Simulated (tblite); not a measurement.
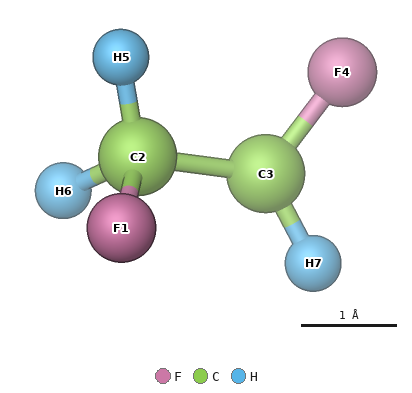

**Figure 1.** The input geometry (ball-and-stick view, seen at a tilt; atoms are numbered from 1 in the order of the input).

# C2H3F2: frequency calculation

C2H3F2, multiplicity 2, SMILES F[CH]CF, computed with GFN2-xTB harmonic vibrations, gas phase (tblite 0.8.0).

**Log**
```
mode    cm-1     km/mol
  1      60.7     11.73
  2     273.9     32.18
  3     377.7     15.22
  4     467.0      6.79
  5     894.4      6.70
  6     928.4    100.67
  7    1079.2     12.84
  8    1152.6     38.57
  9    1177.4      6.94
 10    1266.0     28.69
 11    1331.0     46.94
 12    1399.1     12.59
 13    2872.4      9.46
 14    2964.6      9.62
 15    3140.4      8.23
ZPE 115.946  H(298)-E 131.237  G(298)-E 42.339 kJ/mol  S 298.17 J/(mol K)
```

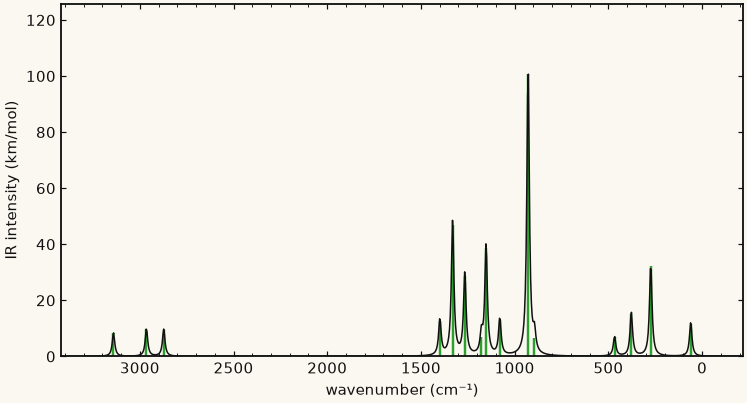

**Figure 2.** Harmonic infrared spectrum, unscaled: sticks (degenerate modes added up, dark ones marked on the axis) with a Lorentzian envelope of 16 cm⁻¹ full width, scaled to the tallest stick. 15 modes from 61 to 3140 cm⁻¹, none imaginary. The strongest line is at 928 cm⁻¹ (101 km/mol). All modes, in cm⁻¹ (km/mol): 61 (11.7), 274 (32), 378 (15.2), 467 (6.8), 894 (6.7), 928 (101), 1079 (12.8), 1153 (39), 1177 (6.9), 1266 (29), 1331 (47), 1399 (12.6), 2872 (9.5), 2965 (9.6), 3140 (8.2).

This output came from the following input.

**Input file**
```
{"job": {"kind": "ir", "xc": "GFN2-xTB", "basis": "xTB"}, "charge": 0, "multiplicity": 2}
F      1.401547     0.211528    -1.296555
C      0.728415    -0.214618    -0.156368
C     -0.632076     0.336250    -0.104326
F     -0.945083     1.158604     0.904912
H      1.316474     0.114250     0.705629
H      0.730815    -1.312348    -0.223725
H     -1.313797     0.367165    -0.933981
```

The first line tells a small driver script what to run in tblite; the rest is the geometry in Å.

Run as:
```bash
OMP_NUM_THREADS=1 python <driver script> task.json out
```

**Results in brief**

| quantity | value |
| --- | --- |
| outcome | converged |
| total energy | −413.2232 eV |
| zero-point energy | 27.7120 kcal/mol |
| hardware | 1 CPU thread, shared host |
| peak memory | 0.5 GiB |

Timing: the GFN2-xTB harmonic vibrations run behind this (7 atoms in its input) needed 0.12 s (wall time) on one thread of Arm Neoverse V1. The machine was shared with other jobs, which can slow a run.
